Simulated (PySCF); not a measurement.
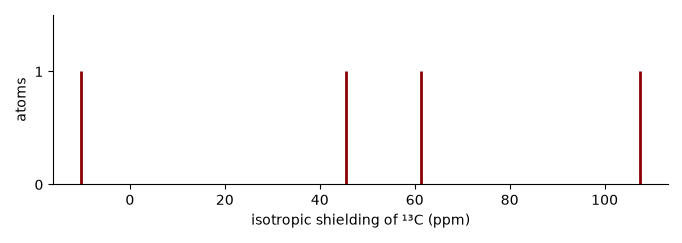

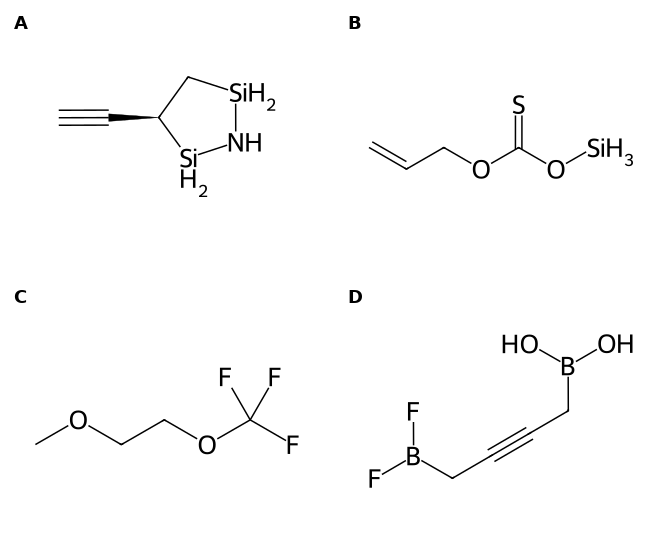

The sticks are computed shieldings of one of the molecules, for one fixed geometry (GFN2-xTB) with near-equal lines merged to their mean. Low shielding means a high chemical shift. Method: GIAO PBE0/pcSseg-1 NMR shielding, non-relativistic, gas phase (PySCF 2.14.0).

Match the spectrum to a structure.

Answer. B, `C=CCOC(=S)O[SiH3]`. Its 4 C atoms give lines at −10.3, 45.5, 61.3, 107.4 ppm.

The geometry is semi-empirical. Around Si such bond lengths and angles can be off by a tenth of an ångström or more and by several degrees, and values that hang on the shape move with them.

Run times: 4 timed runs behind this (PBE0/pcSseg-1 NMR shielding) took 24 to 30 s of wall time each, on one thread of various Arm Neoverse and Intel Xeon processors. Shared hosts.
